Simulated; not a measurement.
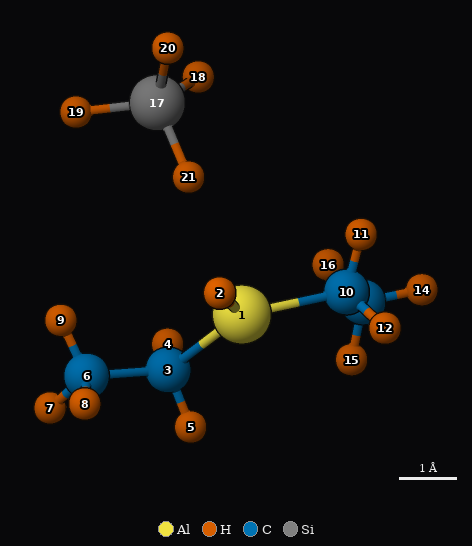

The input geometry (ball-and-stick view, seen at a tilt; atoms are numbered from 1 in the order of the input). Sticks mark near contacts. Bond lengths as drawn: Al–C 1.98 to 1.99 Å, Al–H 1.60 Å, C–C 1.54 Å, C–H 1.09 Å and H–Si 1.47 to 1.48 Å.

## Nudged elastic band of C4H15AlSi (part 1 of 2)

System: C4H15AlSi.
Method: RHF/6-31G*.

The run did not end well. It belongs to a series of runs on one base structure; here: band between the two ends.

## Input
```yaml
crystal:
  periodic: [false, false, false]
  atoms:
    - { symbol: Al, position_ang: [-0.046465, 0.759975, -0.110592] }
    - { symbol: H, position_ang: [-0.142827, 1.261766, 1.400404] }
    - { symbol: C, position_ang: [1.727922, 0.607433, -0.988627] }
    - { symbol: H, position_ang: [1.769538, -0.33186, -1.542882] }
    - { symbol: H, position_ang: [1.78399, 1.378845, -1.761197] }
    - { symbol: C, position_ang: [2.95831, 0.721003, -0.072751] }
    - { symbol: H, position_ang: [3.889307, 0.645966, -0.629488] }
    - { symbol: H, position_ang: [2.974679, 1.669027, 0.458163] }
    - { symbol: H, position_ang: [2.970837, -0.063112, 0.680332] }
    - { symbol: C, position_ang: [-1.734876, 0.448601, -1.106566] }
    - { symbol: H, position_ang: [-2.41313, -0.120727, -0.469307] }
    - { symbol: H, position_ang: [-2.226523, 1.41756, -1.224735] }
    - { symbol: C, position_ang: [-1.624552, -0.2317, -2.481167] }
    - { symbol: H, position_ang: [-2.593893, -0.341478, -2.961229] }
    - { symbol: H, position_ang: [-0.992686, 0.335669, -3.158738] }
    - { symbol: H, position_ang: [-1.192594, -1.22596, -2.402549] }
    - { symbol: Si, position_ang: [0.152073, -3.211207, 1.283474] }
    - { symbol: H, position_ang: [-0.42477, -4.12947, 0.286076] }
    - { symbol: H, position_ang: [1.56947, -3.538307, 1.515031] }
    - { symbol: H, position_ang: [-0.602942, -3.290701, 2.545312] }
    - { symbol: H, position_ang: [0.062332, -1.828221, 0.760138] }
basis:
  gaussian: { orbitals: "6-31G*" }
hamiltonian:
  xc: hf
neb:
  order_check: false
  images: 5
  f_tol: 0.03
  max_iterations: 28
  final_atoms:
    - { symbol: Al, position_ang: [0.14888887, -0.8999121, -0.62112647] }
    - { symbol: H, position_ang: [-0.32380715, 1.53276697, 2.80134376] }
    - { symbol: C, position_ang: [1.72571226, 0.16601373, -1.19585221] }
    - { symbol: H, position_ang: [2.01856646, -0.20179473, -2.18417522] }
    - { symbol: H, position_ang: [1.40094114, 1.19270433, -1.37569205] }
    - { symbol: C, position_ang: [2.95930468, 0.1702576, -0.27612164] }
    - { symbol: H, position_ang: [3.77277187, 0.75817471, -0.69356956] }
    - { symbol: H, position_ang: [2.72877765, 0.58957078, 0.70062564] }
    - { symbol: H, position_ang: [3.33938132, -0.83413179, -0.10866305] }
    - { symbol: C, position_ang: [-1.63416325, -0.57371321, -1.44024279] }
    - { symbol: H, position_ang: [-2.11419475, -1.53542302, -1.63197398] }
    - { symbol: H, position_ang: [-2.26348996, -0.10697267, -0.67676832] }
    - { symbol: C, position_ang: [-1.67339995, 0.28372673, -2.71780222] }
    - { symbol: H, position_ang: [-2.68903174, 0.42627906, -3.07861123] }
    - { symbol: H, position_ang: [-1.24850312, 1.27030685, -2.55196769] }
    - { symbol: H, position_ang: [-1.10795168, -0.17479466, -3.52560046] }
    - { symbol: Si, position_ang: [0.32691706, -2.69636645, 1.09769764] }
    - { symbol: H, position_ang: [0.10362776, -4.03527229, 0.49375302] }
    - { symbol: H, position_ang: [1.64383351, -2.74992329, 1.77733562] }
    - { symbol: H, position_ang: [-0.69909997, -2.53986268, 2.1599436] }
    - { symbol: H, position_ang: [-0.55188097, 0.89146812, 3.06656961] }
  initial_path:
    images:
      - { positions_ang: [[-0.046465, 0.759975, -0.110592], [-0.142827, 1.261766, 1.400404], [1.727922, 0.607433, -0.988627], [1.769538, -0.33186, -1.542882], [1.78399, 1.378845, -1.761197], [2.95831, 0.721003, -0.072751], [3.889307, 0.645966, -0.629488], [2.974679, 1.669027, 0.458163], [2.970837, -0.063112, 0.680332], [-1.734876, 0.448601, -1.106566], [-2.41313, -0.120727, -0.469307], [-2.226523, 1.41756, -1.224735], [-1.624552, -0.2317, -2.481167], [-2.593893, -0.341478, -2.961229], [-0.992686, 0.335669, -3.158738], [-1.192594, -1.22596, -2.402549], [0.152073, -3.211207, 1.283474], [-0.42477, -4.12947, 0.286076], [1.56947, -3.538307, 1.515031], [-0.602942, -3.290701, 2.545312], [0.062332, -1.828221, 0.760138]] }
      - { positions_ang: [[-0.03123926, 0.50804558, -0.07516285], [-0.09650506, 0.84822962, 1.56880853], [1.72087965, 0.40347264, -0.98792473], [1.85860035, -0.57193881, -1.41088387], [1.71327346, 1.08417615, -1.83033582], [2.89195651, 0.72723404, -0.10880249], [3.8205711, 0.47302319, -0.46061667], [2.97914517, 1.68177185, 0.08062398], [2.7726874, 0.26758701, 0.73473414], [-1.7249842, 0.2975068, -1.06838019], [-2.36399277, -0.3915336, -0.56468853], [-2.25432829, 1.23759192, -1.04829301], [-1.55856873, -0.13724381, -2.48251861], [-2.51009036, -0.30533763, -2.98881553], [-1.03746337, 0.58458482, -3.02836178], [-0.99731247, -1.03505449, -2.51371592], [0.13722109, -2.96489397, 1.1369851], [-0.51018096, -3.86144716, 0.17727814], [1.54469512, -3.33426612, 1.29234508], [-0.5456806, -3.0429211, 2.42986231], [0.05451623, -1.53548493, 1.16696472]] }
      - { positions_ang: [[-0.01601353, 0.25611617, -0.03973369], [-0.05018312, 0.43469324, 1.73721307], [1.71383731, 0.19951227, -0.98722246], [1.9476627, -0.81201763, -1.27888574], [1.64255692, 0.7895073, -1.89947465], [2.82560302, 0.73346508, -0.14485397], [3.7518352, 0.30008038, -0.29174535], [2.98361134, 1.6945167, -0.29691504], [2.5745378, 0.59828601, 0.78913629], [-1.71509241, 0.1464126, -1.03019439], [-2.31485554, -0.66234019, -0.66007005], [-2.28213359, 1.05762385, -0.87185102], [-1.49258546, -0.04278763, -2.48387022], [-2.42628772, -0.26919726, -3.01640207], [-1.08224074, 0.83350064, -2.89798556], [-0.80203094, -0.84414898, -2.62488285], [0.12236918, -2.71858094, 0.9904962], [-0.59559192, -3.59342432, 0.06848028], [1.51992024, -3.13022523, 1.06965916], [-0.48841921, -2.7951412, 2.31441263], [0.04670047, -1.24274886, 1.57379144]] }
      - { positions_ang: [[-0.00078779, 0.00418675, -0.00430454], [-0.00386117, 0.02115685, 1.9056176], [1.70679496, -0.00444809, -0.98652018], [2.03672505, -1.05209644, -1.14688761], [1.57184037, 0.49483845, -1.96861347], [2.75924952, 0.73969613, -0.18090546], [3.6830993, 0.12713757, -0.12287402], [2.98807751, 1.70726155, -0.67445406], [2.3763882, 0.92898502, 0.84353843], [-1.70520061, -0.00468159, -0.99200858], [-2.26571831, -0.93314679, -0.75545158], [-2.30993888, 0.87765577, -0.69540903], [-1.42660219, 0.05166856, -2.48522182], [-2.34248508, -0.23305689, -3.0439886], [-1.12701811, 1.08241647, -2.76760933], [-0.60674941, -0.65324347, -2.73604977], [0.10751727, -2.47226791, 0.84400729], [-0.68100288, -3.32540148, -0.04031759], [1.49514536, -2.92618435, 0.84697324], [-0.43115781, -2.54736131, 2.19896294], [0.0388847, -0.95001279, 1.98061815]] }
      - { positions_ang: [[0.04910443, -0.29717953, -0.20991185], [-0.11050983, 0.52502689, 2.20419299], [1.71310073, 0.05237252, -1.05629753], [2.03067219, -0.76866254, -1.49265015], [1.51487396, 0.72746041, -1.770973], [2.82593458, 0.54988328, -0.21264419], [3.71299015, 0.33748329, -0.31310587], [2.90164422, 1.33469796, -0.21609416], [2.6973859, 0.34127942, 0.52613794], [-1.68152149, -0.1943588, -1.14141998], [-2.21521046, -1.13390553, -1.04762571], [-2.29445591, 0.54944629, -0.68919546], [-1.50886811, 0.12902129, -2.56274862], [-2.45800064, -0.01327824, -3.05552948], [-1.16751311, 1.14504659, -2.69572879], [-0.77381683, -0.49376053, -2.99923334], [0.18065053, -2.54696743, 0.92857074], [-0.41945933, -3.56202508, 0.13770595], [1.54470808, -2.86743066, 1.15709403], [-0.52047186, -2.54486177, 2.18595649], [-0.15803719, -0.33618582, 2.34260197]] }
      - { positions_ang: [[0.09899665, -0.59854581, -0.41551916], [-0.21715849, 1.02889693, 2.50276838], [1.71940649, 0.10919312, -1.12607487], [2.02461932, -0.48522863, -1.83841268], [1.45790755, 0.96008237, -1.57333252], [2.89261963, 0.36007044, -0.24438292], [3.74288101, 0.547829, -0.50333771], [2.81521094, 0.96213437, 0.24226574], [3.01838361, -0.24642618, 0.20873744], [-1.65784237, -0.38403601, -1.29083139], [-2.16470261, -1.33466428, -1.33979984], [-2.27897293, 0.22123681, -0.68298189], [-1.59113403, 0.20637401, -2.64027542], [-2.57351619, 0.20650041, -3.06707035], [-1.20800812, 1.20767672, -2.62384824], [-0.94088426, -0.33427759, -3.2624169], [0.25378379, -2.62166694, 1.01313419], [-0.15791579, -3.79864869, 0.31572949], [1.5942708, -2.80867697, 1.46721482], [-0.60978592, -2.54236222, 2.17295005], [-0.35495908, 0.27764115, 2.70458579]] }
      - { positions_ang: [[0.14888887, -0.8999121, -0.62112647], [-0.32380715, 1.53276697, 2.80134376], [1.72571226, 0.16601373, -1.19585221], [2.01856646, -0.20179473, -2.18417522], [1.40094114, 1.19270433, -1.37569205], [2.95930468, 0.1702576, -0.27612164], [3.77277187, 0.75817471, -0.69356956], [2.72877765, 0.58957078, 0.70062564], [3.33938132, -0.83413179, -0.10866305], [-1.63416325, -0.57371321, -1.44024279], [-2.11419475, -1.53542302, -1.63197398], [-2.26348996, -0.10697267, -0.67676832], [-1.67339995, 0.28372673, -2.71780222], [-2.68903174, 0.42627906, -3.07861123], [-1.24850312, 1.27030685, -2.55196769], [-1.10795168, -0.17479466, -3.52560046], [0.32691706, -2.69636645, 1.09769764], [0.10362776, -4.03527229, 0.49375302], [1.64383351, -2.74992329, 1.77733562], [-0.69909997, -2.53986268, 2.1599436], [-0.55188097, 0.89146812, 3.06656961]] }
```

Launch command:
```bash
dft run input.yaml --threads 2 --pin off --max-ram 3072MiB --backend cpu --events-out ev --progress --plain --runs-dir out
```

## What the program printed
```
Engine: dft, x86_64-unknown-linux-gnu
Functional definition: HF
  exchange = exact_x
  correlation = 0
1513 factors; integrals over basis functions are off by at most 7.2e-4 eV
mean field evaluation 1: about -18799.0951 eV, gradient 3.5e1 eV
mean field evaluation 2: about -18799.1943 eV, gradient 3.5e1 eV
mean field evaluation 4: about -18802.8111 eV, gradient 3.6e0 eV
mean field evaluation 8: about -18802.8602 eV, gradient 8.2e-2 eV
mean field -18802.86027875 eV, -690.9923702077 hartree, gradient 9.5e-6 eV, S^2 0.000000; 0 other end points of the search recorded, 0 dependent functions left out
the calculation of the forces begins
reference -18802.86027875 eV, -690.9923702077 hartree; 33, 33 occupied and 95, 95 virtual orbitals, 1513 factors
1512 factors; integrals over basis functions are off by at most 1.1e-3 eV
mean field evaluation 16: about -18802.3283 eV, gradient 3.7e0 eV
mean field -18802.38145765 eV, -690.9747738566 hartree, gradient 1.3e-5 eV, S^2 0.000000; 0 other end points of the search recorded, 0 dependent functions left out
[... from here on the field's lines of each further geometry are left out, up to the last ...]
NEB iter   1: max|band force component| = 2.876e1 eV/Å  barrier→ = 9.9307 eV  barrier← = 9.4519 eV  Δτ_max = 0.2000 Å  (233 SCF iters)
NEB iter   2: max|band force component| = 6.667e0 eV/Å  barrier→ = 2.7365 eV  barrier← = 2.2577 eV  Δτ_max = 0.2000 Å  (144 SCF iters)
NEB iter   3: max|band force component| = 1.007e1 eV/Å  barrier→ = 2.5809 eV  barrier← = 2.1021 eV  Δτ_max = 0.1011 Å  (146 SCF iters)
NEB iter   4: max|band force component| = 1.252e0 eV/Å  barrier→ = 1.6480 eV  barrier← = 1.1692 eV  Δτ_max = 0.2000 Å  (147 SCF iters)
NEB iter   5: max|band force component| = 8.067e-1 eV/Å  barrier→ = 1.1931 eV  barrier← = 0.7142 eV  Δτ_max = 0.2000 Å  (146 SCF iters)
NEB iter   6: max|band force component| = 1.455e0 eV/Å  barrier→ = 0.9540 eV  barrier← = 0.4752 eV  CI = image 2  Δτ_max = 0.2000 Å  (144 SCF iters)
NEB iter   7: max|band force component| = 1.342e0 eV/Å  barrier→ = 1.1922 eV  barrier← = 0.7133 eV  CI = image 2  Δτ_max = 0.2000 Å  (143 SCF iters)
NEB iter   8: max|band force component| = 1.652e0 eV/Å  barrier→ = 1.8313 eV  barrier← = 1.3525 eV  CI = image 2  Δτ_max = 0.2000 Å  (144 SCF iters)
NEB iter   9: max|band force component| = 2.135e0 eV/Å  barrier→ = 2.6418 eV  barrier← = 2.1629 eV  CI = image 2  Δτ_max = 0.1967 Å  (144 SCF iters)
NEB iter  10: max|band force component| = 8.756e-1 eV/Å  barrier→ = 2.3546 eV  barrier← = 1.8758 eV  CI = image 2  Δτ_max = 0.2000 Å  (142 SCF iters)
NEB iter  11: max|band force component| = 5.374e-1 eV/Å  barrier→ = 2.4540 eV  barrier← = 1.9752 eV  CI = image 2  Δτ_max = 0.1366 Å  (140 SCF iters)
NEB iter  12: max|band force component| = 3.223e-1 eV/Å  barrier→ = 2.4463 eV  barrier← = 1.9675 eV  CI = image 2  Δτ_max = 0.1375 Å  (146 SCF iters)
NEB iter  13: max|band force component| = 2.691e-1 eV/Å  barrier→ = 2.4357 eV  barrier← = 1.9568 eV  CI = image 2  Δτ_max = 0.1712 Å  (141 SCF iters)
NEB iter  14: max|band force component| = 1.403e-1 eV/Å  barrier→ = 2.4222 eV  barrier← = 1.9434 eV  CI = image 2  Δτ_max = 0.1997 Å  (139 SCF iters)
NEB iter  15: max|band force component| = 3.903e-1 eV/Å  barrier→ = 2.4182 eV  barrier← = 1.9394 eV  CI = image 2  Δτ_max = 0.1000 Å  (143 SCF iters)
NEB iter  16: max|band force component| = 4.145e-1 eV/Å  barrier→ = 2.4148 eV  barrier← = 1.9360 eV  CI = image 2  Δτ_max = 0.0501 Å  (146 SCF iters)
NEB iter  17: max|band force component| = 3.171e-1 eV/Å  barrier→ = 2.4125 eV  barrier← = 1.9336 eV  CI = image 2  Δτ_max = 0.0502 Å  (140 SCF iters)
NEB iter  18: max|band force component| = 1.640e-1 eV/Å  barrier→ = 2.4098 eV  barrier← = 1.9309 eV  CI = image 2  Δτ_max = 0.0502 Å  (145 SCF iters)
NEB iter  19: max|band force component| = 1.089e-1 eV/Å  barrier→ = 2.4061 eV  barrier← = 1.9273 eV  CI = image 2  Δτ_max = 0.0501 Å  (146 SCF iters)
NEB iter  20: max|band force component| = 1.441e-1 eV/Å  barrier→ = 2.4002 eV  barrier← = 1.9214 eV  CI = image 2  Δτ_max = 0.0251 Å  (150 SCF iters)
NEB iter  21: max|band force component| = 6.989e-2 eV/Å  barrier→ = 2.3968 eV  barrier← = 1.9180 eV  CI = image 2  Δτ_max = 0.0502 Å  (148 SCF iters)
NEB iter  22: max|band force component| = 8.504e-2 eV/Å  barrier→ = 2.3885 eV  barrier← = 1.9097 eV  CI = image 2  Δτ_max = 0.0502 Å  (145 SCF iters)
NEB iter  23: max|band force component| = 7.372e-2 eV/Å  barrier→ = 2.3809 eV  barrier← = 1.9021 eV  CI = image 2  Δτ_max = 0.1007 Å  (145 SCF iters)
NEB iter  24: max|band force component| = 1.149e-1 eV/Å  barrier→ = 2.3607 eV  barrier← = 1.8819 eV  CI = image 2  Δτ_max = 0.1007 Å  (145 SCF iters)
NEB iter  25: max|band force component| = 1.074e-1 eV/Å  barrier→ = 2.3421 eV  barrier← = 1.8633 eV  CI = image 2  Δτ_max = 0.0998 Å  (144 SCF iters)
NEB iter  26: max|band force component| = 1.577e-1 eV/Å  barrier→ = 2.3222 eV  barrier← = 1.8434 eV  CI = image 2  Δτ_max = 0.1000 Å  (145 SCF iters)
NEB iter  27: max|band force component| = 1.859e-1 eV/Å  barrier→ = 2.3076 eV  barrier← = 1.8288 eV  CI = image 2  Δτ_max = 0.0998 Å  (145 SCF iters)
the calculation of the forces begins
reference -18802.25480301 eV, -690.9701193846 hartree; 33, 33 occupied and 95, 95 virtual orbitals, 1513 factors
these checks for a lower state are left out or cut short: starts, cluster_reference, orbital_swaps, neighbouring_geometries, increment
1512 factors; integrals over basis functions are off by at most 1.0e-3 eV
mean field evaluation 1024: about -18802.3652 eV, gradient 2.0e-5 eV
mean field -18802.36522048 eV, -690.9741771518 hartree, gradient 2.0e-5 eV, S^2 0.000000; 0 other end points of the search recorded, 0 dependent functions left out
the calculation of the forces begins
reference -18802.36522048 eV, -690.9741771518 hartree; 33, 33 occupied and 95, 95 virtual orbitals, 1512 factors
NEB iter  28: max|band force component| = 2.212e-1 eV/Å  barrier→ = 2.2954 eV  barrier← = 1.8165 eV  CI = image 2  Δτ_max = 0.0998 Å  (144 SCF iters)
```

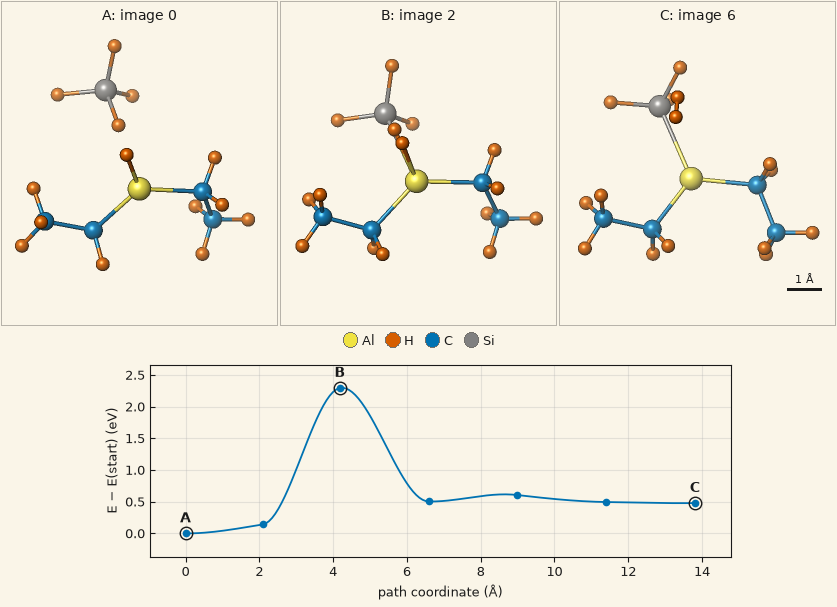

Images of the last band (counted from 0; ball-and-stick, seen at a tilt) above the energy along the path; the line is a cubic interpolation that uses the forces. The highest image is number 2, 2.295 eV above the start and 1.817 eV above the end (the climbing image); the end lies 0.479 eV above the start. A further maximum stands at image 4, 0.605 eV from the start. The path is 13.80 Å long. The band had not converged after 28 iterations.

Cost: the run behind this (21 atoms in its input) lasted 30 min of wall time on 2 threads of Intel Xeon at 2.5 GHz (Skylake/Cascade Lake), with a peak memory of 0.34 GiB. The host was shared, so the time is rough. The program was a development build.
